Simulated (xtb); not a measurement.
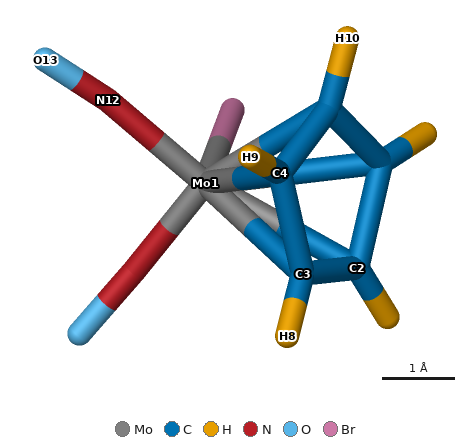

The input geometry (stick view, seen at a tilt; atoms are numbered from 1 in the order of the input). Sticks mark near contacts. Bond lengths as drawn: Br–Mo 2.64 Å, C–C 1.39 to 1.55 Å, C–H 0.95 to 1.13 Å, C–Mo 2.29 to 2.50 Å, Mo–N 1.67 to 1.83 Å and N–O 1.09 to 1.21 Å.

C₅H₅BrMoN₂O₂: geometry relaxation (part 1 of 5)

C₅H₅BrMoN₂O₂ (MoCp(NO)2Br), SMILES [O+]#[N]->[Mo-]1234([Br])(<-[N]#[O+])<-[cH]5[cH]->1[cH]->2[cH-]->3[cH]->45, computed with GFN2-xTB (xtb 6.7.1).

Output
```
* xtb version 6.7.1
   ID    Z sym.   atoms
    1   42 mo     1
    2    6 c      2-6
    3    1 h      7-11
    4    7 n      12, 14
    5    8 o      13, 15
    6   35 br     16

           -------------------------------------------------
          |                Calculation Setup                |
           -------------------------------------------------

          program call               : xtb coord -o vtight -c 0 --uhf 0
          coordinate file            : coord
          omp threads                :                     1

molecular fragmentation (1/2 indicates fragments):
1111111111111112
# atoms in fragment 1/2:    15     1
 fragment masses (1/2) :      221.07       79.90
CMA distance (Bohr)    :   5.505
constraining FC (au)   :  0.0500

           -------------------------------------------------
          |                 G F N 2 - x T B                 |
           -------------------------------------------------

      * Hamiltonian:
        H0-scaling (s, p, d)           1.850000    2.230000    2.230000
        zeta-weighting                 0.500000
      * Dispersion:
        s8                             2.700000
        a1                             0.520000
        a2                             5.000000
        s9                             5.000000
      * Repulsion:
        kExp                           1.500000    1.000000
        rExp                           1.000000
      * Coulomb:
        alpha                          2.000000
        third order                    shell-resolved
        anisotropic                    true
        a3                             3.000000
        a5                             4.000000
        cn-shift                       1.200000
        cn-exp                         4.000000
        max-rad                        5.000000

          ...................................................
          :                      SETUP                      :
          :.................................................:
          :  # basis functions                  61          :
          :  # atomic orbitals                  59          :
          :  # shells                           29          :
          :  # electrons                        60          :
          :  max. iterations                   250          :
          :  Hamiltonian                  GFN2-xTB          :
          :  restarted?                      false          :
          :  GBSA solvation                  false          :
          :  PC potential                    false          :
          :  electronic temp.          300.0000000     K    :
          :  accuracy                    1.0000000          :
          :  -> integral cutoff          0.2500000E+02      :
          :  -> integral neglect         0.1000000E-07      :
          :  -> SCF convergence          0.1000000E-05 Eh   :
          :  -> wf. convergence          0.1000000E-03 e    :
          :  Broyden damping             0.4000000          :
          :  net charge                          0          :
          :  unpaired electrons                  0          :
          ...................................................

 iter      E             dE          RMSdq      gap      omega  full diag
   1    -32.3638886 -0.323639E+02  0.150E+01    2.99       0.0  T
   2    -31.7539580  0.609931E+00  0.158E+01    0.29       1.0  T
   3    -33.6897321 -0.193577E+01  0.527E+00    1.14       1.0  T
   4    -33.7225321 -0.328000E-01  0.206E+00    1.21       1.0  T
   5    -33.7237699 -0.123781E-02  0.135E+00    1.03       1.0  T
   6    -33.7252722 -0.150232E-02  0.100E+00    1.02       1.0  T
   7    -33.7249593  0.312884E-03  0.578E-01    1.04       1.0  T
   8    -33.7270240 -0.206468E-02  0.407E-01    0.99       1.0  T
   9    -33.7272382 -0.214243E-03  0.282E-01    0.99       1.0  T
  10    -33.7270093  0.228897E-03  0.381E-01    1.04       1.0  T
  11    -33.7274760 -0.466674E-03  0.168E-01    1.02       1.0  T
  12    -33.7275575 -0.815266E-04  0.851E-02    1.02       1.0  T
  13    -33.7275617 -0.419418E-05  0.482E-02    1.02       1.0  T
  14    -33.7275761 -0.143462E-04  0.246E-02    1.02       1.0  T
  15    -33.7275803 -0.423838E-05  0.146E-02    1.02       1.7  T
  16    -33.7275807 -0.371574E-06  0.777E-03    1.02       3.2  T
  17    -33.7275810 -0.351778E-06  0.309E-03    1.02       8.1  T
  18    -33.7275811 -0.156846E-07  0.234E-03    1.02      10.7  T
  19    -33.7275811 -0.195133E-07  0.178E-03    1.01      14.0  T
  20    -33.7275811 -0.753914E-08  0.486E-04    1.02      51.4  T
  21    -33.7275811  0.104198E-08  0.517E-04    1.01      48.3  T

   *** convergence criteria satisfied after 21 iterations ***

         #    Occupation            Energy/Eh            Energy/eV
      -------------------------------------------------------------
         1        2.0000           -0.8354751             -22.7344
       ...           ...                  ...                  ...
        24        2.0000           -0.4323183             -11.7640
        25        2.0000           -0.4248080             -11.5596
        26        2.0000           -0.4221727             -11.4879
        27        2.0000           -0.4121603             -11.2155
        28        2.0000           -0.4008961             -10.9089
        29        2.0000           -0.3864582             -10.5161
        30        2.0000           -0.3843174             -10.4578 (HOMO)
        31                         -0.3470170              -9.4428 (LUMO)
        32                         -0.2932404              -7.9795
        33                         -0.2778032              -7.5594
        34                         -0.2545850              -6.9276
        35                         -0.2239425              -6.0938
       ...                                ...                  ...
        59                          1.2777344              34.7689
      -------------------------------------------------------------
                  HL-Gap            0.0373004 Eh            1.0150 eV
             Fermi-level           -0.3656197 Eh           -9.9490 eV

 SCC (total)                   0 d,  0 h,  0 min,  0.060 sec
 SCC setup                      ...        0 min,  0.000 sec (  0.393%)
 Dispersion                     ...        0 min,  0.000 sec (  0.316%)
 classical contributions        ...        0 min,  0.000 sec (  0.073%)
 integral evaluation            ...        0 min,  0.006 sec ( 10.024%)
 iterations                     ...        0 min,  0.037 sec ( 62.013%)
 molecular gradient             ...        0 min,  0.016 sec ( 26.559%)
 printout                       ...        0 min,  0.000 sec (  0.567%)

         :::::::::::::::::::::::::::::::::::::::::::::::::::::
         ::                     SUMMARY                     ::
         :::::::::::::::::::::::::::::::::::::::::::::::::::::
         :: total energy             -33.352388992320 Eh    ::
         :: gradient norm              0.425327228363 Eh/a0 ::
         :: HOMO-LUMO gap              1.014995667985 eV    ::
         ::.................................................::
         :: SCC energy               -33.727465964156 Eh    ::
         :: -> isotropic ES            0.041104394741 Eh    ::
         :: -> anisotropic ES          0.005822719545 Eh    ::
         :: -> anisotropic XC          0.006412645878 Eh    ::
         :: -> dispersion             -0.018064122749 Eh    ::
         :: repulsion energy           0.375076971836 Eh    ::
         :: add. restraining           0.000000000000 Eh    ::
         :: total charge               0.000000000626 e     ::
         :::::::::::::::::::::::::::::::::::::::::::::::::::::

      -----------------------------------------------------------
     |                   =====================                   |
     |                        A N C O P T                        |
     |                   =====================                   |
     |               Approximate Normal Coordinate               |
     |                Rational Function Optimizer                |
      -----------------------------------------------------------
      -----------------------------------------------------------
     |                   =====================                   |
     |                        A N C O P T                        |
     |                   =====================                   |
     |               Approximate Normal Coordinate               |
     |                Rational Function Optimizer                |
      -----------------------------------------------------------

          ...................................................
          :                      SETUP                      :
          :.................................................:
          :   optimization level         verytight          :
          :   max. optcycles                   320          :
          :   ANC micro-cycles                  20          :
          :   degrees of freedom                42          :
          :.................................................:
          :   RF solver                   davidson          :
          :   write xtbopt.log                true          :
          :   linear?                        false          :
          :   energy convergence         0.1000000E-06 Eh   :
          :   grad. convergence          0.2000000E-03 Eh/α :
          :   maxmium RF displ.          1.0000000          :
          :   Hlow (freq-cutoff)         0.1000000E-01      :
          :   Hmax (freq-cutoff)         5.0000000          :
          :   S6 in model hess.         20.0000000          :
          ...................................................

generating ANC from exact Hessian ...
Using Lindh-Hessian (1995)
 Shifting diagonal of input Hessian by    9.6000445766535637E-003
 Lowest  eigenvalues of input Hessian
    0.000000    0.000000    0.000000    0.000000    0.000000    0.000000
    0.010000    0.010401    0.010569    0.011044    0.011233    0.013142
    0.019079    0.022846    0.025450    0.026101    0.028489    0.033626
 Highest eigenvalues
    1.512941    1.569757    1.625312    1.849550    2.397288    2.687975

........................................................................
.............................. CYCLE    1 ..............................
........................................................................

 iter      E             dE          RMSdq      gap      omega  full diag
   1    -33.7275811 -0.337276E+02  0.235E-04    1.02       0.0  T
   2    -33.7275811  0.653294E-09  0.493E-04    1.02      50.7  T
   3    -33.7275811 -0.881514E-09  0.547E-05    1.02     456.8  T
     SCC iter.                  ...        0 min,  0.008 sec
     gradient                   ...        0 min,  0.016 sec
 * total energy  :   -33.3523890 Eh     change       -0.1321958E-08 Eh
   gradient norm :     0.4253137 Eh/α   predicted     0.0000000E+00 (-100.00%)
   displ. norm   :     0.3132123 α      lambda       -0.1016897E+00
   maximum displ.:     0.1126527 α      in ANC's #13, #35, #42, ...

........................................................................
.............................. CYCLE    2 ..............................
........................................................................

 iter      E             dE          RMSdq      gap      omega  full diag
   1    -33.6361389 -0.336361E+02  0.273E+00    0.69       0.0  T
   2    -33.4677047  0.168434E+00  0.665E+00    1.13       1.0  T
   3    -33.7083537 -0.240649E+00  0.184E+00    1.08       1.0  T
   4    -33.7364921 -0.281385E-01  0.794E-01    1.05       1.0  T
   5    -33.7423672 -0.587502E-02  0.442E-01    1.04       1.0  T
   6    -33.7428655 -0.498335E-03  0.215E-01    1.02       1.0  T
   7    -33.7428976 -0.321416E-04  0.113E-01    1.02       1.0  T
   8    -33.7429136 -0.159863E-04  0.733E-02    1.03       1.0  T
   9    -33.7429217 -0.807463E-05  0.480E-02    1.03       1.0  T
  10    -33.7429244 -0.270760E-05  0.352E-02    1.03       1.0  T
  11    -33.7429268 -0.240379E-05  0.219E-02    1.03       1.1  T
  12    -33.7429262  0.652505E-06  0.155E-02    1.03       1.6  T
  13    -33.7429276 -0.142059E-05  0.780E-03    1.03       3.2  T
  14    -33.7429278 -0.246631E-06  0.364E-03    1.03       6.9  T
  15    -33.7429279 -0.270259E-07  0.192E-03    1.03      13.0  T
  16    -33.7429279 -0.147773E-07  0.158E-03    1.03      15.8  T
  17    -33.7429279 -0.517525E-08  0.578E-04    1.03      43.3  T
  18    -33.7429279 -0.589822E-10  0.446E-04    1.03      56.1  T
     SCC iter.                  ...        0 min,  0.033 sec
     gradient                   ...        0 min,  0.014 sec
 * total energy  :   -33.4144787 Eh     change       -0.6208969E-01 Eh
   gradient norm :     0.1064291 Eh/α   predicted    -0.5583283E-01 ( -10.08%)
   displ. norm   :     0.2594974 α      lambda       -0.1500287E-01
   maximum displ.:     0.0979939 α      in ANC's #26, #4, #9, ...

........................................................................
.............................. CYCLE    3 ..............................
........................................................................

 iter      E             dE          RMSdq      gap      omega  full diag
   1    -33.7577914 -0.337578E+02  0.854E-01    1.03       0.0  T
   2    -33.7408797  0.169116E-01  0.184E+00    1.05       1.0  T
   3    -33.7641673 -0.232876E-01  0.249E-01    1.07       1.0  T
   4    -33.7644394 -0.272011E-03  0.154E-01    1.06       1.0  T
   5    -33.7645331 -0.937587E-04  0.112E-01    1.07       1.0  T
   6    -33.7645471 -0.139437E-04  0.379E-02    1.06       1.0  T
   7    -33.7645501 -0.303131E-05  0.185E-02    1.07       1.4  T
   8    -33.7645508 -0.710369E-06  0.880E-03    1.06       2.8  T
   9    -33.7645510 -0.188135E-06  0.707E-03    1.07       3.5  T
  10    -33.7645512 -0.182634E-06  0.490E-03    1.07       5.1  T
  11    -33.7645512 -0.320906E-07  0.260E-03    1.06       9.6  T
  12    -33.7645512  0.833017E-08  0.221E-03    1.07      11.3  T
  13    -33.7645512 -0.218859E-07  0.960E-04    1.06      26.0  T
  14    -33.7645512 -0.483843E-08  0.435E-04    1.07      57.5  T
     SCC iter.                  ...        0 min,  0.024 sec
     gradient                   ...        0 min,  0.019 sec
 * total energy  :   -33.4225885 Eh     change       -0.8109860E-02 Eh
   gradient norm :     0.0171899 Eh/α   predicted    -0.8006577E-02 (  -1.27%)
   displ. norm   :     0.2036101 α      lambda       -0.1302183E-02
   maximum displ.:     0.0804253 α      in ANC's #2, #8, #5, ...

........................................................................
.............................. CYCLE    4 ..............................
........................................................................
```

The xtb run behind this (16 atoms in its input) took 0.9 s of wall time on one thread of Intel Xeon at 2.5 GHz (Skylake/Cascade Lake). The command was `xtb coord -o vtight -c 0 --uhf 0 > run.log`. The host was shared with other jobs.
